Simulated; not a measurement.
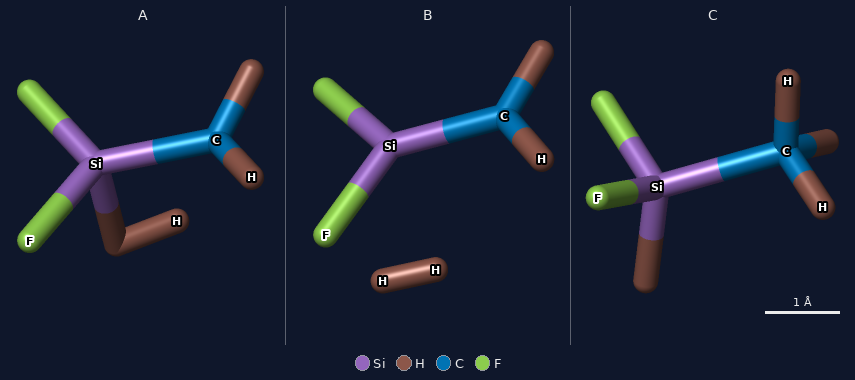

Three geometries of CH₄F₂Si: a saddle point and the two minima that it joins, in shuffled order. A stick model, seen from a free direction. Sticks join atoms that are closer than about 1.2 times the sum of their covalent radii (a little more with hydrogen).

Stationary points at PBE0-D4/def2-TZVP, single-point energies with CCSD(T)/CBS, B3LYP-D4, wB97M-V, BHLYP-D4, B97M-V, PBE0-D4 (def2-TZVPP where no basis is named). The energies are electronic, without zero-point or thermal terms, and both ends are the minima reached downhill from the saddle, with any fragments still in contact. CCSD(T)/CBS stands for a frozen-core estimate: MP2 correlation extrapolated from def2-TZVPP and def2-QZVPP, CCSD(T) minus MP2 from the smaller set.

Which frame is the transition state, what reaction does it lead through, and what barrier is to be expected?

Answer. Frame A is the saddle point. Counted by bonded pieces, C holds CH₄F₂Si and B holds CH₂F₂Si + H₂. From C over the saddle to B, a bond forms: H–H (3.09 → 0.96 → 0.75 Å). Bonds break: H–Si (1.48 → 1.75 → 2.90 Å), C–H (1.09 → 1.83 → 3.44 Å). The saddle has one imaginary mode, 1092i cm⁻¹. With CCSD(T)/CBS the barrier is 92.0 kcal/mol from C and 20.0 kcal/mol from B, and B lies 72.1 kcal/mol above C.

```csv
level,barrier from C (kcal/mol),barrier from B (kcal/mol),B less C (kcal/mol)
CCSD(T)/CBS,92.0,20.0,72.1
B3LYP-D4,89.5,19.5,70.1
wB97M-V,91.2,19.7,71.5
BHLYP-D4,96.7,21.3,75.4
B97M-V,86.1,15.5,70.6
PBE0-D4,88.3,15.4,72.9
```

Against CCSD(T)/CBS, wB97M-V comes closest on the barrier from C (−0.8 kcal/mol) and B97M-V misses most (−5.9 kcal/mol).

Wall times with 8 atoms in the input, where recorded: B3LYP-D4/def2-TZVPP (3 runs), 1.1 to 1.3 s each; BHLYP-D4/def2-TZVPP (3 runs), 1 to 1.2 s each; PBE0-D4/def2-TZVPP (3 runs), 1.1 to 1.4 s each; wB97M-V/def2-TZVPP (3 runs), 3 to 3.3 s each; B97M-V/def2-TZVPP (3 runs), 3 to 3.3 s each; PBE0-D4/def2-TZVP vibrational analysis (3 runs), 37 to 49 s each. They ran on 2 threads of AMD EPYC 9R45. Each time covers all that its run computed. The hosts were shared, so the times are rough. The program was a development build.
